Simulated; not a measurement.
# Geometry relaxation of C$_{2}$H$_{9}$AlS (part 3 of 3)

C$_{2}$H$_{9}$AlS; RKS BLYP-D4/def2-SVP.

Geometry of the input (Å):
```
Al -0.1061  -0.1506  -0.1729
S  1.7719  1.1961  -1.0242
C  -1.3194  1.0019  0.8327
C  0.6579  -1.8611  0.3717
H  0.6059  0.5226  -1.7957
H  -0.4249  -0.1244  -1.8434
H  1.0834  2.3483  -0.9644
H  -0.8646  1.3176  1.7771
H  -1.5911  1.9032  0.2766
H  -2.2490  0.4797  1.0794
H  1.1848  -1.7677  1.3266
H  -0.1195  -2.6209  0.5003
H  1.3706  -2.2447  -0.3638
```

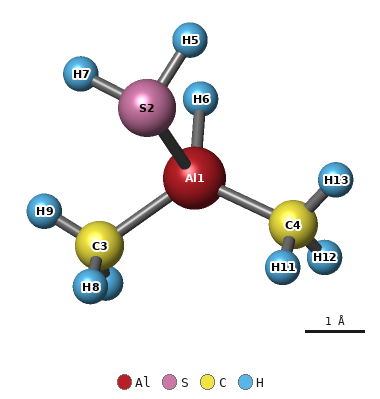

The geometry at step 30 of the log (ball-and-stick view, seen at a tilt; atoms are numbered from 1 in the order of the input).

### Trajectory as extended XYZ, continued
```
13
Properties=species:S:1:pos:R:3:forces:R:3 step=23 energy=-19644.92590
Al   -0.4085   -0.3396   -0.3493   -0.0055  -0.0267   0.0175
S     1.6803    1.2662   -0.9134   -0.0564   0.0496  -0.0895
C    -1.3145    0.9399    0.8732   -0.0043   0.0005  -0.0083
C     0.5974   -1.8739    0.4062    0.0076   0.0091  -0.0022
H     1.6563    1.0848   -2.2693    0.0059   0.0113   0.0944
H    -0.9499   -0.4535   -1.8598   -0.0008   0.0146  -0.0087
H     0.9241    2.4028   -0.9948    0.0479  -0.0594  -0.0093
H    -0.6961    1.2082    1.7575   -0.0003   0.0045  -0.0035
H    -1.6133    1.8849    0.3686    0.0021   0.0006   0.0116
H    -2.2530    0.4948    1.2742    0.0061  -0.0028  -0.0030
H     1.1662   -1.6014    1.3214   -0.0003  -0.0049  -0.0012
H    -0.1031   -2.6881    0.6993    0.0005   0.0032  -0.0015
H     1.3141   -2.3250   -0.3137   -0.0024   0.0002   0.0036
13
Properties=species:S:1:pos:R:3:forces:R:3 step=24 energy=-19644.92618
Al   -0.4147   -0.3363   -0.3458   -0.0140   0.0129   0.0068
S     1.6640    1.2814   -0.8944   -0.0719   0.1131  -0.2012
C    -1.3201    0.9369    0.8839   -0.0164  -0.0068  -0.0026
C     0.5965   -1.8719    0.4000    0.0187   0.0087  -0.0040
H     1.7163    1.0508   -2.2459   -0.0015   0.0209   0.1823
H    -0.9585   -0.4428   -1.8561   -0.0015   0.0064  -0.0059
H     0.9217    2.4225   -1.0636    0.0806  -0.1535   0.0192
H    -0.6985    1.2085    1.7649    0.0009   0.0019  -0.0026
H    -1.6307    1.8809    0.3843    0.0075  -0.0089   0.0084
H    -2.2520    0.4824    1.2901    0.0059   0.0022  -0.0001
H     1.1714   -1.6036    1.3128   -0.0034  -0.0033  -0.0036
H    -0.1036   -2.6858    0.6950   -0.0004   0.0048  -0.0025
H     1.3080   -2.3229   -0.3253   -0.0043   0.0016   0.0056
13
Properties=species:S:1:pos:R:3:forces:R:3 step=25 energy=-19644.92785
Al   -0.4167   -0.3292   -0.3449    0.0004  -0.0140   0.0054
S     1.6668    1.2842   -0.8889   -0.0694   0.0776  -0.1207
C    -1.3232    0.9375    0.8903   -0.0038   0.0008  -0.0050
C     0.5974   -1.8655    0.3951    0.0072   0.0027  -0.0020
H     1.7440    1.0289   -2.2318   -0.0052   0.0119   0.1138
H    -0.9601   -0.4334   -1.8557   -0.0022   0.0130  -0.0040
H     0.9008    2.4013   -1.0895    0.0684  -0.0909   0.0075
H    -0.7006    1.2057    1.7716   -0.0003   0.0024  -0.0021
H    -1.6342    1.8835    0.3949    0.0027  -0.0033   0.0085
H    -2.2544    0.4812    1.2957    0.0054  -0.0008  -0.0033
H     1.1710   -1.6001    1.3094   -0.0022  -0.0027  -0.0015
H    -0.1012   -2.6822    0.6857    0.0020   0.0018  -0.0002
H     1.3103   -2.3118   -0.3318   -0.0032   0.0016   0.0039
13
Properties=species:S:1:pos:R:3:forces:R:3 step=26 energy=-19644.92808
Al   -0.4135   -0.3242   -0.3495    0.0795  -0.1277  -0.0120
S     1.6354    1.3237   -0.8728    0.0172  -0.0139   0.0356
C    -1.3072    0.9338    0.8931   -0.0581   0.0449   0.0308
C     0.5951   -1.8722    0.3920   -0.0387   0.0454  -0.0071
H     1.8016    1.0260   -2.1928    0.0019  -0.0158  -0.0247
H    -0.9657   -0.4137   -1.8581    0.0044   0.0006  -0.0026
H     0.8348    2.3903   -1.1554   -0.0059   0.0246  -0.0161
H    -0.6787    1.1989    1.7706   -0.0008   0.0023   0.0117
H    -1.6172    1.8815    0.4005   -0.0059   0.0023   0.0149
H    -2.2383    0.4796    1.3014    0.0104   0.0062   0.0022
H     1.1579   -1.6122    1.3150    0.0004   0.0071  -0.0183
H    -0.1165   -2.6799    0.6785    0.0047   0.0056  -0.0105
H     1.3121   -2.3315   -0.3226   -0.0092   0.0184  -0.0039
13
Properties=species:S:1:pos:R:3:forces:R:3 step=27 energy=-19644.93084
Al   -0.4218   -0.3179   -0.3417    0.0054   0.0001  -0.0027
S     1.6371    1.3203   -0.8622    0.0016  -0.0040  -0.0034
C    -1.3254    0.9349    0.9083   -0.0062  -0.0036   0.0001
C     0.5990   -1.8582    0.3819   -0.0002  -0.0015   0.0001
H     1.8318    0.9641   -2.1650    0.0035  -0.0050   0.0054
H    -0.9692   -0.4027   -1.8530    0.0011   0.0017   0.0038
H     0.8567    2.3834   -1.2114    0.0023   0.0023  -0.0077
H    -0.7001    1.1934    1.7904   -0.0009  -0.0006   0.0031
H    -1.6357    1.8865    0.4240   -0.0039   0.0012   0.0043
H    -2.2559    0.4747    1.3100   -0.0026   0.0013   0.0034
H     1.1722   -1.6006    1.2987    0.0003   0.0026  -0.0040
H    -0.0999   -2.6766    0.6677    0.0012   0.0006  -0.0023
H     1.3109   -2.3012   -0.3478   -0.0016   0.0050  -0.0001
13
Properties=species:S:1:pos:R:3:forces:R:3 step=28 energy=-19644.92362 accepted=F
Al   -0.4368   -0.2939   -0.3292   -0.0460   0.0634  -0.0144
S     1.6167    1.3465   -0.8377   -0.1335   0.1648  -0.5855
C    -1.3518    0.9299    0.9463    0.0389  -0.0164  -0.0160
C     0.6035   -1.8336    0.3591    0.0248  -0.0316   0.0032
H     1.9594    0.8400   -2.0810   -0.1289   0.1794   0.4217
H    -0.9848   -0.3610   -1.8420   -0.0047  -0.0004   0.0132
H     0.8525    2.3585   -1.3950    0.2640  -0.3515   0.1706
H    -0.7266    1.1723    1.8334   -0.0055  -0.0029  -0.0052
H    -1.6664    1.8907    0.4837   -0.0037  -0.0036   0.0005
H    -2.2793    0.4567    1.3391   -0.0095  -0.0063  -0.0015
H     1.1830   -1.5862    1.2744    0.0040  -0.0038   0.0056
H    -0.0824   -2.6662    0.6357    0.0039   0.0066  -0.0005
H     1.3130   -2.2537   -0.3867   -0.0039   0.0023   0.0083
13
Properties=species:S:1:pos:R:3:forces:R:3 step=29 energy=-19644.93240
Al   -0.4311   -0.3025   -0.3351   -0.0235   0.0280   0.0059
S     1.6365    1.3228   -0.8540   -0.0360   0.0374  -0.0869
C    -1.3448    0.9317    0.9288    0.0209  -0.0067  -0.0087
C     0.6035   -1.8405    0.3699    0.0119  -0.0172  -0.0042
H     1.8824    0.8913   -2.1281   -0.0086   0.0160   0.0673
H    -0.9798   -0.3799   -1.8464    0.0004   0.0027   0.0032
H     0.8773    2.3704   -1.2975    0.0427  -0.0570   0.0193
H    -0.7219    1.1807    1.8156   -0.0035  -0.0013  -0.0026
H    -1.6585    1.8887    0.4576   -0.0021  -0.0018   0.0023
H    -2.2738    0.4620    1.3231   -0.0032  -0.0036  -0.0016
H     1.1807   -1.5875    1.2853    0.0007   0.0011   0.0019
H    -0.0855   -2.6689    0.6505    0.0019   0.0024  -0.0010
H     1.3148   -2.2680   -0.3698   -0.0015  -0.0002   0.0050
13
Properties=species:S:1:pos:R:3:forces:R:3 step=30 energy=-19644.93284
Al   -0.4386   -0.2921   -0.3311   -0.0204   0.0399   0.0062
S     1.6283    1.3324   -0.8448   -0.0490   0.0512  -0.1747
C    -1.3547    0.9300    0.9426    0.0162  -0.0111  -0.0068
C     0.6067   -1.8295    0.3599    0.0132  -0.0175  -0.0034
H     1.9207    0.8385   -2.0891   -0.0240   0.0498   0.1255
H    -0.9878   -0.3631   -1.8424   -0.0029   0.0019   0.0032
H     0.8851    2.3587   -1.3669    0.0737  -0.1072   0.0473
H    -0.7330    1.1724    1.8321   -0.0026  -0.0028  -0.0062
H    -1.6714    1.8906    0.4808    0.0004  -0.0055   0.0009
H    -2.2824    0.4535    1.3320   -0.0041  -0.0011  -0.0009
H     1.1854   -1.5797    1.2752    0.0004  -0.0008   0.0035
H    -0.0767   -2.6639    0.6367    0.0032   0.0031  -0.0004
H     1.3181   -2.2478   -0.3850   -0.0039   0.0001   0.0059
13
Properties=species:S:1:pos:R:3:forces:R:3 step=31 energy=-19644.93374
Al   -0.4398   -0.2862   -0.3303   -0.0019  -0.0090  -0.0052
S     1.6247    1.3377   -0.8467   -0.0278   0.0346  -0.0847
C    -1.3564    0.9281    0.9479    0.0136   0.0090  -0.0029
C     0.6062   -1.8266    0.3574    0.0017  -0.0041  -0.0008
H     1.9486    0.8358   -2.0769   -0.0210   0.0178   0.0683
H    -0.9925   -0.3556   -1.8404   -0.0033   0.0038   0.0018
H     0.8778    2.3442   -1.3937    0.0423  -0.0492   0.0231
H    -0.7341    1.1685    1.8374   -0.0029  -0.0009  -0.0018
H    -1.6747    1.8895    0.4891   -0.0016  -0.0015   0.0042
H    -2.2833    0.4492    1.3363    0.0002  -0.0038  -0.0039
H     1.1843   -1.5788    1.2737    0.0009  -0.0001   0.0012
H    -0.0784   -2.6602    0.6332    0.0014   0.0015   0.0000
H     1.3175   -2.2455   -0.3871   -0.0014   0.0019   0.0008
13
Properties=species:S:1:pos:R:3:forces:R:3 step=32 energy=-19644.93442
Al   -0.4432   -0.2820   -0.3301    0.0002   0.0005   0.0023
S     1.6168    1.3458   -0.8423   -0.0006  -0.0002   0.0004
C    -1.3586    0.9276    0.9528   -0.0007  -0.0008   0.0002
C     0.6086   -1.8215    0.3524   -0.0016   0.0009   0.0004
H     1.9620    0.8125   -2.0501    0.0007  -0.0016   0.0036
H    -1.0000   -0.3487   -1.8386   -0.0004   0.0012  -0.0001
H     0.8820    2.3357   -1.4271    0.0002  -0.0003  -0.0043
H    -0.7376    1.1625    1.8444   -0.0002  -0.0007   0.0004
H    -1.6771    1.8915    0.4998    0.0009  -0.0004   0.0002
H    -2.2861    0.4461    1.3368    0.0000  -0.0006   0.0002
H     1.1878   -1.5747    1.2683    0.0007   0.0012  -0.0018
H    -0.0739   -2.6569    0.6280    0.0001  -0.0001  -0.0009
H     1.3190   -2.2378   -0.3943    0.0006   0.0008  -0.0006
13
Properties=species:S:1:pos:R:3:forces:R:3 step=33 energy=-19644.93488
Al   -0.4499   -0.2720   -0.3273    0.0037   0.0036   0.0028
S     1.6079    1.3547   -0.8371   -0.0070   0.0092  -0.0426
C    -1.3669    0.9259    0.9650   -0.0082  -0.0060   0.0026
C     0.6126   -1.8101    0.3428   -0.0067   0.0011   0.0029
H     1.9971    0.7699   -2.0087   -0.0096   0.0165   0.0293
H    -1.0114   -0.3335   -1.8343   -0.0003  -0.0003  -0.0006
H     0.8884    2.3148   -1.4901    0.0191  -0.0248   0.0109
H    -0.7483    1.1508    1.8607    0.0010  -0.0006  -0.0001
H    -1.6849    1.8948    0.5222    0.0031  -0.0017  -0.0018
H    -2.2955    0.4397    1.3408    0.0022   0.0024   0.0010
H     1.1947   -1.5653    1.2575    0.0006   0.0006  -0.0028
H    -0.0651   -2.6497    0.6177    0.0015  -0.0010  -0.0006
H     1.3212   -2.2199   -0.4091    0.0005   0.0008  -0.0009
13
Properties=species:S:1:pos:R:3:forces:R:3 step=34 energy=-19644.93495
Al   -0.4543   -0.2637   -0.3252    0.0004  -0.0053   0.0000
S     1.5987    1.3661   -0.8357   -0.0032   0.0112  -0.0806
C    -1.3730    0.9230    0.9752   -0.0143  -0.0029   0.0051
C     0.6145   -1.8021    0.3360   -0.0053   0.0088   0.0033
H     2.0265    0.7410   -1.9740   -0.0201   0.0317   0.0519
H    -1.0205   -0.3218   -1.8305    0.0008  -0.0008  -0.0012
H     0.8962    2.2997   -1.5455    0.0288  -0.0451   0.0288
H    -0.7560    1.1403    1.8738    0.0014   0.0001   0.0002
H    -1.6904    1.8956    0.5401    0.0035  -0.0016  -0.0010
H    -2.3024    0.4334    1.3447    0.0051   0.0037   0.0003
H     1.1996   -1.5590    1.2494    0.0010  -0.0005  -0.0034
H    -0.0603   -2.6439    0.6111    0.0000   0.0005  -0.0012
H     1.3212   -2.2085   -0.4196    0.0019   0.0001  -0.0021
13
Properties=species:S:1:pos:R:3:forces:R:3 step=35 energy=-19644.93510
Al   -0.4545   -0.2643   -0.3258    0.0043  -0.0053   0.0048
S     1.6010    1.3648   -0.8346   -0.0058   0.0049  -0.0354
C    -1.3727    0.9235    0.9742   -0.0106  -0.0023   0.0023
C     0.6146   -1.8019    0.3359   -0.0064   0.0037   0.0024
H     2.0239    0.7432   -1.9748   -0.0067   0.0127   0.0213
H    -1.0197   -0.3229   -1.8315    0.0012   0.0014  -0.0010
H     0.8930    2.2961   -1.5392    0.0143  -0.0167   0.0110
H    -0.7551    1.1413    1.8723    0.0015  -0.0003  -0.0004
H    -1.6894    1.8959    0.5382    0.0020  -0.0006  -0.0003
H    -2.3022    0.4350    1.3447    0.0033   0.0028  -0.0001
H     1.2002   -1.5584    1.2487    0.0004   0.0002  -0.0024
H    -0.0601   -2.6436    0.6117    0.0012  -0.0006  -0.0003
H     1.3208   -2.2086   -0.4200    0.0013   0.0001  -0.0019
13
Properties=species:S:1:pos:R:3:forces:R:3 step=36 energy=-19644.93515
Al   -0.4560   -0.2648   -0.3225    0.0022   0.0033  -0.0080
S     1.6011    1.3672   -0.8362   -0.0018  -0.0021   0.0036
C    -1.3753    0.9234    0.9764   -0.0004   0.0002   0.0011
C     0.6150   -1.8021    0.3355   -0.0002  -0.0004   0.0003
H     2.0271    0.7405   -1.9710    0.0004  -0.0013  -0.0003
H    -1.0191   -0.3209   -1.8297    0.0005  -0.0007   0.0049
H     0.8949    2.2934   -1.5471   -0.0010   0.0003  -0.0011
H    -0.7586    1.1404    1.8754    0.0000  -0.0008  -0.0008
H    -1.6882    1.8964    0.5391    0.0004  -0.0001   0.0002
H    -2.3067    0.4377    1.3454    0.0002  -0.0003   0.0003
H     1.2025   -1.5598    1.2474    0.0000   0.0006  -0.0003
H    -0.0573   -2.6459    0.6105    0.0002   0.0009   0.0000
H     1.3204   -2.2054   -0.4231   -0.0004   0.0005   0.0001
13
Properties=species:S:1:pos:R:3:forces:R:3 step=37 energy=-19644.93518
Al   -0.4571   -0.2624   -0.3230    0.0026  -0.0009  -0.0022
S     1.5993    1.3688   -0.8348   -0.0042   0.0003  -0.0042
C    -1.3765    0.9229    0.9784   -0.0010   0.0012   0.0002
C     0.6156   -1.7993    0.3335   -0.0013  -0.0011  -0.0005
H     2.0340    0.7333   -1.9617   -0.0011   0.0013   0.0031
H    -1.0215   -0.3182   -1.8294    0.0007   0.0003   0.0022
H     0.8948    2.2869   -1.5581    0.0034  -0.0015   0.0012
H    -0.7598    1.1375    1.8779    0.0002  -0.0005  -0.0006
H    -1.6892    1.8969    0.5433   -0.0001   0.0002   0.0007
H    -2.3081    0.4364    1.3460    0.0004  -0.0001  -0.0001
H     1.2044   -1.5569    1.2445   -0.0001   0.0007  -0.0003
H    -0.0560   -2.6433    0.6094    0.0005   0.0003   0.0003
H     1.3200   -2.2024   -0.4262   -0.0001   0.0001   0.0001
```

### Results in brief

```tsv
quantity	value
outcome	converged
total energy	−19644.9355 eV
mean-field energy	−19644.4155 eV
dispersion energy	−0.5201 eV
SCF solution under orbital rotations	stable
largest force (length of the vector) at the end	0.006 eV/Å
dipole moment	3.19 D
hardware	4 threads of Arm Neoverse V2, 23 GiB of memory available, shared host
wall time	40 s (CPU time 2.4 min)
peak memory	0.6 GiB
```
